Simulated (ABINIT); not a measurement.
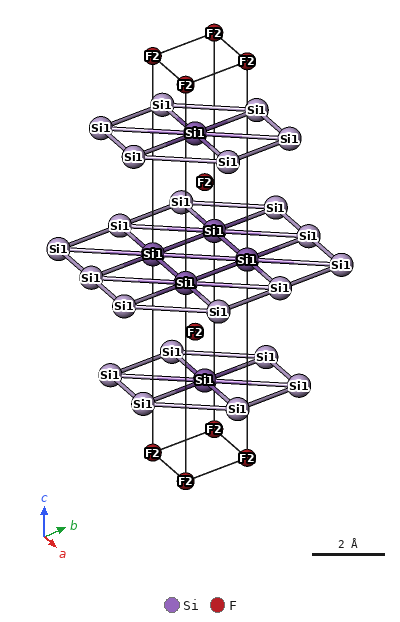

Figure 1. The structure as given in the input (ball-and-stick view of the cell 3 times as large as that of the calculation, set on its symmetry axes, seen slightly off an axis; neighbours outside the cell are drawn fainter; atoms are numbered from 1 in the order of the input). An atom can appear more than once, as a periodic image.

**Positron calculation, with input and output: SiF (part 1 of 2)**

System: SiF (R-3m, 2 atoms in the cell).
Method: Kohn-Sham DFT of a periodic cell, WC, JTH PAW PBE v2.0, no spin polarisation (ABINIT 10.8.3).

The structure was built on a prototype by a generator; it need not be a known phase.

The input
```
# Datasets
ndtset 2

# Pseudopotentials
pp_dirpath "./"
pseudos "Si.GGA_PBE-JTH.xml, F.GGA_PBE-JTH.xml"

# Structure
acell 3*1.0 Angstrom
rprim
     1.3386000000     0.7728400000     3.8983100000
    -1.3386000000     0.7728400000     3.8983100000
     0.0000000000    -1.5456800000     3.8983100000
ntypat 2
znucl 14 9
natom 2
typat 1 2
xred
            1/2            1/2            1/2
            0.0            0.0            0.0

# Plane-wave basis
ecut 19.0
pawecutdg 38.0

# Exchange and correlation
ixc 23

# SCF cycle
nstep 80

# Output
iomode 3
prteig 0
prtebands 0
prtwf 0

# Dataset 1: electrons
kptopt1 1
ngkpt1 8 8 8
nshiftk1 1
shiftk1 0.0 0.0 0.0
nband1 10
occopt1 3
tsmear1 0.05 eV
tolvrs1 1.0e-10
prtden1 1

# Dataset 2: positron in the electrons' density
positron2 1
ixcpositron2 11
getden2 1
kptopt2 0
nkpt2 1
kpt2 0.0 0.0 0.0
nband2 1
occopt2 2
occ2 1.0
posocc2 1.0
toldfe2 1.0e-7
nline2 10
nnsclo2 2
optforces2 0
optstress2 0
prtden2 0
```

Hardware: 1 thread of Arm Neoverse V1, 24 GiB of memory available, shared host.

Launched with:
```bash
abinit run.abi > log 2>&1
```

The program's output
```
.Version 10.8.3 of ABINIT
 DATASET    1 : space group R-3 m (#166); Bravais hR (rhombohedral)
================================================================================
 Values of the parameters that define the memory need for DATASET  1.
     intxc =       0    ionmov =       0      iscf =      17    lmnmax =       8
     lnmax =       4     mgfft =      32  mpssoang =       2    mqgrid =    3001
     natom =       2  nloc_mem =       2    nspden =       1   nspinor =       1
    nsppol =       1      nsym =      12    n1xccc =       1    ntypat =       2
    occopt =       3   xclevel =       2
       mpw =         660          nfft =       32768          nkpt =          65
 PAW method is used; the additional fine FFT grid is defined by:
   mgfftf=        45    nfftf =     91125
================================================================================
================================================================================

 DATASET    2 : space group R-3 m (#166); Bravais hR (rhombohedral)
================================================================================
 Values of the parameters that define the memory need for DATASET  2.
     intxc =       0    ionmov =       0      iscf =      17    lmnmax =       8
     lnmax =       4     mgfft =      32  mpssoang =       2    mqgrid =    3001
     natom =       2  nloc_mem =       2    nspden =       1   nspinor =       1
    nsppol =       1      nsym =      12    n1xccc =       1    ntypat =       2
    occopt =       2   xclevel =       2
       mpw =         323          nfft =       32768          nkpt =           1
 PAW method is used; the additional fine FFT grid is defined by:
   mgfftf=        45    nfftf =     91125
================================================================================
================================================================================

--------------------------------------------------------------------------------
------------- Echo of variables that govern the present computation ------------
--------------------------------------------------------------------------------
 -outvars: echo values of preprocessed input variables --------
            acell      7.9246810988E+00  7.9246810988E+00  7.9246810988E+00 Bohr
              amu      2.80855000E+01  1.89984032E+01
             ecut      1.90000000E+01 Hartree
           getden1          0
           getden2          1
                       outvar_i_n : Printing only first  50 k-points.
              ixc          23
      ixcpositron1          1
      ixcpositron2         11
           jdtset        1    2
                       outvar_i_n : Printing only first  50 k-points.
           kptopt1          1
           kptopt2          0
         kptrlatt        8    0    0      0    8    0      0    0    8
          kptrlen1     4.04733702E+01
          kptrlen2     3.00000000E+01
            natom           2
            nband1         10
            nband2          1
           ndtset           2
            ngfft          32      32      32
          ngfftdg          45      45      45
             nkpt1         65
             nkpt2          1
            nline1          4
            nline2         10
           nnsclo1          0
           nnsclo2          2
            nstep          80
             nsym          12
           ntypat           2
                       prtocc : prtvol=0, do not print more k-points.
           occopt1          3
           occopt2          2
        optforces1          2
        optforces2          0
        optstress1          1
        optstress2          0
        pawecutdg      3.80000000E+01 Hartree
         positron1          0
         positron2          1
           prtden1          1
           prtden2          0
        prtebands           0
           prteig           0
            prtwf           0
            rprim      3.1920357233E-01  1.8429201318E-01  9.2959428424E-01
                      -3.1920335129E-01  1.8429239603E-01  9.2959428424E-01
                      -2.2103863364E-07 -3.6858440920E-01  9.2959428424E-01
           shiftk1     0.00000000E+00  0.00000000E+00  0.00000000E+00
           shiftk2     5.00000000E-01  5.00000000E-01  5.00000000E-01
          spgroup         166
           toldfe1     0.00000000E+00 Hartree
           toldfe2     1.00000000E-07 Hartree
           tolvrs1     1.00000000E-10
           tolvrs2     0.00000000E+00
           tsmear1     1.83746611E-03 Hartree
           tsmear2     1.00000000E-02 Hartree
            typat      1  2
           useylm           1
                       outvars : Printing only first  50 k-points.
           xangst      7.6891197825E-17 -3.1698409000E-17  5.8474650000E+00
                       0.0000000000E+00  0.0000000000E+00  0.0000000000E+00
            xcart      1.4530330538E-16 -5.9901311637E-17  1.1050107381E+01
                       0.0000000000E+00  0.0000000000E+00  0.0000000000E+00
             xred      5.0000000000E-01  5.0000000000E-01  5.0000000000E-01
                       0.0000000000E+00  0.0000000000E+00  0.0000000000E+00
            znucl       14.00000    9.00000

================================================================================

 chkinp: Checking input parameters for consistency, jdtset=   1.

 chkinp: Checking input parameters for consistency, jdtset=   2.

================================================================================
== DATASET  1 ==================================================================

--- !DatasetInfo
iteration_state: {dtset: 1, }
dimensions: {natom: 2, nkpt: 65, mband: 10, nsppol: 1, nspinor: 1, nspden: 1, mpw: 660, }
cutoff_energies: {ecut:  19.0, pawecutdg:  38.0, }
electrons: {nelect:   1.10000000E+01, charge:   0.00000000E+00, occopt:   3.00000000E+00, tsmear:   1.83746611E-03, }
meta: {optdriver: 0, ionmov: 0, optcell: 0, iscf: 17, paral_kgb: 0, }
...

 Exchange-correlation functional for the present dataset will be:
  GGA: Wu Cohen functional - ixc=23
  Z. Wu and R. E. Cohen, PRB 73, 235116 (2006)

 Real(R)+Recip(G) space primitive vectors, cartesian coordinates (Bohr,Bohr^-1):
 R(1)=  2.5295865  1.4604554  7.3667383  G(1)=  0.1976609  0.1141194  0.0452484
 R(2)= -2.5295848  1.4604585  7.3667383  G(2)= -0.1976608  0.1141197  0.0452484
 R(3)= -0.0000018 -2.9209139  7.3667383  G(3)= -0.0000001 -0.2282391  0.0452484
 Unit cell volume ucvol=  1.6329190E+02 bohr^3
 Angles (23,13,12)=  3.72295210E+01  3.72295210E+01  3.72295210E+01 degrees

 Coarse grid specifications (used for wave-functions):

 getcut: wavevector=  0.0000  0.0000  0.0000  ngfft=  32  32  32
         ecut(hartree)=     19.000   => boxcut(ratio)=   2.05894

 Fine grid specifications (used for densities):

 getcut: wavevector=  0.0000  0.0000  0.0000  ngfft=  45  45  45
         ecut(hartree)=     38.000   => boxcut(ratio)=   2.00267

--- Pseudopotential description ------------------------------------------------
- pspini: atom type   1  psp file is ./Si.GGA_PBE-JTH.xml
 Pseudopotential format is: paw10
 basis_size (lnmax)=  4 (lmn_size=  8), orbitals=   0   0   1   1
 Spheres core radius: rc_sph= 1.90944987
 Shapefunction is BESSEL type: shapef(r,l)=aa(1,l)*jl(q(1,l)*r)+aa(2,l)*jl(q(2,l)*r)
 Radius for shape functions =  1.60149249
 Compensation charge density is not taken into account in XC energy/potential

- pspini: atom type   2  psp file is ./F.GGA_PBE-JTH.xml
 Pseudopotential format is: paw10
 basis_size (lnmax)=  4 (lmn_size=  8), orbitals=   0   0   1   1
 Spheres core radius: rc_sph= 1.40288605
 Shapefunction is SIN type: shapef(r)=[sin(pi*r/rshp)/(pi*r/rshp)]**2
 Radius for shape functions =  1.20455331
 Compensation charge density is not taken into account in XC energy/potential

   1.14921674E+02                                ecore*ucvol(ha*bohr**3)
--------------------------------------------------------------------------------

================================================================================

--- !BeginCycle
iteration_state: {dtset: 1, }
solver: {iscf: 17, nstep: 80, nline: 4, wfoptalg: 10, }
tolerances: {tolvrs: 1.00E-10, }
...

     iter   Etot(hartree)      deltaE(h)  residm     nres2
 ETOT  1  -28.297689946065    -2.830E+01 4.990E-01 1.759E+01
 ETOT  2  -28.326864283737    -2.917E-02 3.351E-02 1.556E+01
 ETOT  3  -28.317575957654     9.288E-03 5.705E-03 6.446E-01
 ETOT  4  -28.317337604876     2.384E-04 5.091E-04 6.910E-02
 ETOT  5  -28.317337657585    -5.271E-08 2.353E-04 2.790E-03
 ETOT  6  -28.317340816676    -3.159E-06 1.155E-04 1.806E-04
 ETOT  7  -28.317341534198    -7.175E-07 6.207E-05 1.470E-05
 ETOT  8  -28.317341664952    -1.308E-07 2.950E-05 2.032E-07
 ETOT  9  -28.317341696157    -3.120E-08 1.571E-05 2.551E-07
 ETOT 10  -28.317341701755    -5.598E-09 7.373E-06 4.547E-09
 ETOT 11  -28.317341703516    -1.761E-09 3.937E-06 1.190E-09
 ETOT 12  -28.317341704136    -6.195E-10 1.840E-06 2.269E-10
 ETOT 13  -28.317341704346    -2.107E-10 9.865E-07 4.985E-11

 At SCF step   13       nres2   =  4.98E-11 < tolvrs=  1.00E-10 =>converged.

 Cartesian components of stress tensor (hartree/bohr^3)
  sigma(1 1)=  1.18496012E-04  sigma(3 2)=  0.00000000E+00
  sigma(2 2)=  1.18496012E-04  sigma(3 1)=  0.00000000E+00
  sigma(3 3)=  2.43469263E-04  sigma(2 1)=  0.00000000E+00

--- !ResultsGS
iteration_state: {dtset: 1, }
comment   : Summary of ground state results
lattice_vectors:
- [  2.5295865,   1.4604554,   7.3667383, ]
- [ -2.5295848,   1.4604585,   7.3667383, ]
- [ -0.0000018,  -2.9209139,   7.3667383, ]
lattice_lengths: [   7.92468,    7.92468,    7.92468, ]
lattice_angles: [ 37.230,  37.230,  37.230, ] # degrees, (23, 13, 12)
lattice_volume:   1.6329190E+02
convergence: {deltae: -2.107E-10, res2:  4.985E-11, residm:  9.865E-07, diffor: null, }
etotal    :  -2.83173417E+01
entropy   :   0.00000000E+00
fermie    :   2.32544470E-01
cartesian_stress_tensor: # hartree/bohr^3
- [  1.18496012E-04,   0.00000000E+00,   0.00000000E+00, ]
- [  0.00000000E+00,   1.18496012E-04,   0.00000000E+00, ]
- [  0.00000000E+00,   0.00000000E+00,   2.43469263E-04, ]
pressure_GPa:  -4.7119E+00
xred      :
- [  5.0000E-01,   5.0000E-01,   5.0000E-01, Si]
- [  0.0000E+00,   0.0000E+00,   0.0000E+00,  F]
cartesian_forces: # hartree/bohr
- [ -0.00000000E+00,  -0.00000000E+00,  -0.00000000E+00, ]
- [ -0.00000000E+00,  -0.00000000E+00,  -0.00000000E+00, ]
force_length_stats: {min:   0.00000000E+00, max:   0.00000000E+00, mean:   0.00000000E+00, }
...

 Integrated electronic density in atomic spheres:
 ------------------------------------------------
 Atom  Sphere_radius  Integrated_density
    1        1.90945          1.37104386
    2        1.40289          5.62078293

================================================================================
```

Time and hardware: the ABINIT run behind this (2 atoms in its input) took 26 s (wall time) on one thread of Arm Neoverse V1. The machine was shared, so the time is rough.
